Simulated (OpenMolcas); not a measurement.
**AlPNH4OF: single-point calculation (part 1 of 2)**

AlPNH4OF, SMILES [NH2][Al]([F])[PH]O, computed with CASPT2/ANO-XS-VDZP, DKH2 (OpenMolcas 26.06).

The atoms were displaced at random from an optimised geometry.

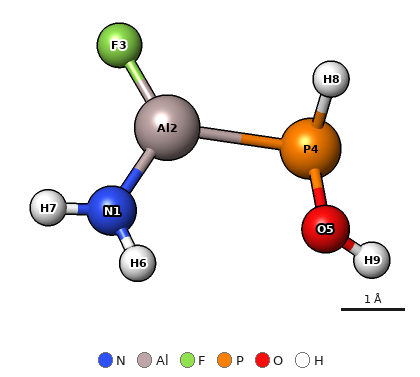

The input geometry (ball-and-stick view, seen at a tilt; atoms are numbered from 1 in the order of the input). Sticks mark near contacts. Bond lengths as drawn: Al–F 1.60 Å, Al–N 1.79 Å, Al–P 2.36 Å, H–N 1.01 to 1.04 Å, H–O 0.95 Å, H–P 1.44 Å and O–P 1.66 Å.

### The input
```
* AlFH4NOP CASPT2
>>> EXPORT MOLCAS_PRINT=2

&gateway
  coord
  9
  angstrom
  N        1.453451       1.010710      -0.202783
  Al       0.892296      -0.607751       0.300315
  F        1.908716      -1.653869       0.953251
  P       -1.345004      -1.193922      -0.184500
  O       -1.914854       0.336119      -0.477241
  H        0.866988       1.750242      -0.575921
  H        2.428422       1.344139      -0.058522
  H       -1.604874      -1.343609       1.222034
  H       -2.671518       0.255638      -1.050105
  basis = ANO-XS-VDZP
  group = NoSym
  ricd

&seward
  relativistic = R02E00

&rasscf
  fileorb = $CurrDir/step2.RasOrb
  spin = 1
  nactel = 2 0 0
  inactive = 27
  ras2 = 2
  orblisting = Nothing
  orbappear = Compact

&caspt2
  ipea = 0
  imaginary = 0.2
```

Command:
```bash
export MOLCAS_MEM=1860
pymolcas step6.inp > step6.log
```

### What the program printed
```
--- Start Module: gateway ---

                                              &GATEWAY

                       available to each process: 1.9 GB of memory, 1 thread

++    Symmetry information:
      ---------------------

                    Character Table for C1

                             E
                    a        1  x, y, xy, Rz, z, xz, Ry, yz, Rx, I
--

++    Basis set information:
      ----------------------

      Basis set label: N.ANO-XS...3S2P1D.

      Electronic valence basis set:
      ------------------
      Associated Effective Charge   7.000000 au
      Associated Actual Charge      7.000000 au
      Nuclear Model: Finite nucleus - Gaussian distribution
        Gaussian exponent, Xi/bohr**(-2):  6.28656E+08

      Shell  nPrim  nBasis  Cartesian Spherical Contaminant
         s       8       3        X
         p       4       2        X
         d       1       1                 X

      Basis set label: AL.ANO-XS...4S3P1D.

      Electronic valence basis set:
      ------------------
      Associated Effective Charge  13.000000 au
      Associated Actual Charge     13.000000 au
      Nuclear Model: Finite nucleus - Gaussian distribution
        Gaussian exponent, Xi/bohr**(-2):  4.43360E+08

      Shell  nPrim  nBasis  Cartesian Spherical Contaminant
         s      11       4        X
         p       7       3        X
         d       1       1                 X

      Basis set label: F.ANO-XS...3S2P1D.

      Electronic valence basis set:
      ------------------
      Associated Effective Charge   9.000000 au
      Associated Actual Charge      9.000000 au
      Nuclear Model: Finite nucleus - Gaussian distribution
        Gaussian exponent, Xi/bohr**(-2):  5.35469E+08

      Shell  nPrim  nBasis  Cartesian Spherical Contaminant
         s       8       3        X
         p       4       2        X
         d       1       1                 X

      Basis set label: P.ANO-XS...4S3P1D.

      Electronic valence basis set:
      ------------------
      Associated Effective Charge  15.000000 au
      Associated Actual Charge     15.000000 au
      Nuclear Model: Finite nucleus - Gaussian distribution
        Gaussian exponent, Xi/bohr**(-2):  4.11175E+08

      Shell  nPrim  nBasis  Cartesian Spherical Contaminant
         s      11       4        X
         p       7       3        X
         d       1       1                 X

      Basis set label: O.ANO-XS...3S2P1D.

      Electronic valence basis set:
      ------------------
      Associated Effective Charge   8.000000 au
      Associated Actual Charge      8.000000 au
      Nuclear Model: Finite nucleus - Gaussian distribution
        Gaussian exponent, Xi/bohr**(-2):  5.86314E+08

      Shell  nPrim  nBasis  Cartesian Spherical Contaminant
         s       8       3        X
         p       4       2        X
         d       1       1                 X

      Basis set label: H.ANO-XS...2S1P.

      Electronic valence basis set:
      ------------------
      Associated Effective Charge   1.000000 au
      Associated Actual Charge      1.000000 au
      Nuclear Model: Finite nucleus - Gaussian distribution
        Gaussian exponent, Xi/bohr**(-2):  2.12482E+09

      Shell  nPrim  nBasis  Cartesian Spherical Contaminant
         s       4       2        X
         p       1       1        X
--

++    Molecular structure info:
      -------------------------

                    ************************************************
                    **** Cartesian Coordinates / bohr, angstrom ****
                    ************************************************

     Center  Label                x              y              z                     x              y              z
        1      N1               2.746624       1.909965      -0.383204              1.453451       1.010710      -0.202783
        2      AL2              1.686195      -1.148483       0.567513              0.892296      -0.607751       0.300315
        3      F3               3.606950      -3.125359       1.801383              1.908716      -1.653869       0.953251
        4      P4              -2.541689      -2.256186      -0.348654             -1.345004      -1.193922      -0.184500
        5      O5              -3.618550       0.635173      -0.901855             -1.914854       0.336119      -0.477241
        6      H6               1.638370       3.307478      -1.088333              0.866988       1.750242      -0.575921
        7      H7               4.589052       2.540055      -0.110591              2.428422       1.344139      -0.058522
        8      H8              -3.032772      -2.539053       2.309310             -1.604874      -1.343609       1.222034
        9      H9              -5.048437       0.483086      -1.984411             -2.671518       0.255638      -1.050105

                    ***************************************
                    *    InterNuclear Distances / bohr    *
                    ***************************************

               1 N1            2 AL2           3 F3            4 P4            5 O5            6 H6
    1 N1       0.000000
    2 AL2      3.373793        0.000000
    3 F3       5.555815        3.019897        0.000000
    4 P4       6.732330        4.465577        6.571445        0.000000
    5 O5       6.512260        5.786258        8.582363        3.134583        0.000000
    6 H6       1.917936        4.753914        7.321692        6.998169        5.900101        0.000000
    7 H7       1.966182        4.742543        6.059462        8.596980        8.462825        3.201788
    8 H8       7.774627        5.218831        6.684883        2.717710        4.553067        8.218605
    9 H9       8.084728        7.384416       10.112806        4.057474        1.799899        7.313928

               7 H7            8 H8            9 H9
    7 H7       0.000000
    8 H8       9.473408        0.000000
    9 H9      10.031128        5.624257        0.000000

                    *******************************************
                    *    InterNuclear Distances / angstrom    *
                    *******************************************

               1 N1            2 AL2           3 F3            4 P4            5 O5            6 H6
    1 N1       0.000000
    2 AL2      1.785334        0.000000
    3 F3       2.940011        1.598061        0.000000
    4 P4       3.562596        2.363081        3.477459        0.000000
    5 O5       3.446140        3.061956        4.541591        1.658750        0.000000
    6 H6       1.014928        2.515663        3.874472        3.703272        3.122199        0.000000
    7 H7       1.040459        2.509646        3.206529        4.549326        4.478334        1.694313
    8 H8       4.114155        2.761686        3.537488        1.438150        2.409379        4.349099
    9 H9       4.278254        3.907665        5.351467        2.147123        0.952466        3.870364

               7 H7            8 H8            9 H9
    7 H7       0.000000
    8 H8       5.013112        0.000000
    9 H9       5.308244        2.976228        0.000000

                    **************************************
                    *    Valence Bond Angles / degree    *
                    **************************************
                          Atom centers                 Phi
                      6 H6       1 N1       7 H7       111.03
--

            Nuclear Potential Energy            276.32230062 au

--- Stop Module: gateway /rc=_RC_ALL_IS_WELL_ ---

--- Start Module: seward ---

                                              &SEWARD

                       available to each process: 1.9 GB of memory, 1 thread

               SEWARD will generate:
                  Multipole Moment integrals up to order  2
                  Kinetic Energy integrals
                  Nuclear Attraction integrals (finite nuclei - Gaussian type)
                  One-Electron Hamiltonian integrals
                  Velocity integrals
                  Relativistic Douglas-Kroll-Hess integrals:
                    - Parametrization         : EXP
                    - DKH order of Hamiltonian: 2
                    - DKH order of Properties : 0
                         - multipole moment operators
                         - electric potential operators
                         - contact operators
                  Orbital angular momentum around (  0.1262  -1.0769   0.1628 )
                  Velocity quadrupole around (  0.1262  -1.0769   0.1628 )
                  RI decomposed two-electron repulsion integrals stored Cholesky style
                   - acCD auxiliary basis
                   - CD Threshold:   1.00E-04

                   Integrals are discarded if absolute value <: 1.00E-14
                   Integral cutoff threshold is set to       <: 1.00E-16

            Nuclear Potential Energy            276.32230062 au

      Basis set specifications :
      Symmetry species         a
      Basis functions           98

--- Stop Module: seward /rc=_RC_ALL_IS_WELL_ ---

--- Start Module: rasscf ---

                                              &RASSCF

                       available to each process: 1.9 GB of memory, 1 thread

      Header of the ONEINT file:
      --------------------------

      OrdInt status: non-squared

      Cartesian coordinates in angstrom:
      -----------------------------------------------------
      No.  Label        X            Y            Z
      -----------------------------------------------------
       1   N1         1.45345100   1.01071000  -0.20278300
       2   AL2        0.89229600  -0.60775100   0.30031500
       3   F3         1.90871600  -1.65386900   0.95325100
       4   P4        -1.34500400  -1.19392200  -0.18450000
       5   O5        -1.91485400   0.33611900  -0.47724100
       6   H6         0.86698800   1.75024200  -0.57592100
       7   H7         2.42842200   1.34413900  -0.05852200
       8   H8        -1.60487400  -1.34360900   1.22203400
       9   H9        -2.67151800   0.25563800  -1.05010500
      -----------------------------------------------------
      Nuclear repulsion energy =  276.32230062

++    Wave function specifications:
      -----------------------------

      Number of closed shell electrons          54
      Number of electrons in active shells       2
      Max number of holes in RAS1 space          0
      Max nr of electrons in RAS3 space          0
      Number of inactive orbitals               27
      Number of active orbitals                  2
      Number of secondary orbitals              69
      Spin quantum number                      0.0
      State symmetry                             1
--

++    Orbital specifications:
      -----------------------

      Symmetry species                           1
                                                 a
      Frozen orbitals                            0
      Inactive orbitals                         27
      Active orbitals                            2
      RAS1 orbitals                              0
      RAS2 orbitals                              2
      RAS3 orbitals                              0
      Secondary orbitals                        69
      Deleted orbitals                           0
      Number of basis functions                 98
--

++    CI expansion specifications:
      ----------------------------

      Number of CSFs                             3
      Number of spin combinations                3
      Number of determinants                     4
      Number of root(s) required                 1
      Root chosen for geometry opt.              1
      CI root used                               1

      highest root included in the CI            1
      max. size of the explicit Hamiltonian      3
--

++    Optimization specifications:
      ----------------------------

      RASSCF algorithm: LK RI/DF
      Maximum number of macro iterations       200
      Maximum number of SX iterations          100
      Threshold for RASSCF energy            1.000E-08
      Threshold for max MO rotation          1.000E-01
      Threshold for max BLB element          1.000E-04
      Level shift parameter                  5.000E-01
      Make Quasi-Newton update
--

      The MO-coefficients are taken from the file:
      step2.RasOrb
      Title: RASSCF average (pseudo-natural) orbitals

      Total molecular charge    0.00

      ************************************************************************************************************************
      *                                            Wave function control section                                             *
      ************************************************************************************************************************

                                         RASSCF iterations: Energy and convergence statistics
                                         ----------------------------------------------------
```

Cost: the OpenMolcas run behind this (9 atoms in its input) took 11 s (wall time) on one thread of Intel Xeon 6975P-C (Granite Rapids). The host was shared, so the time is rough.
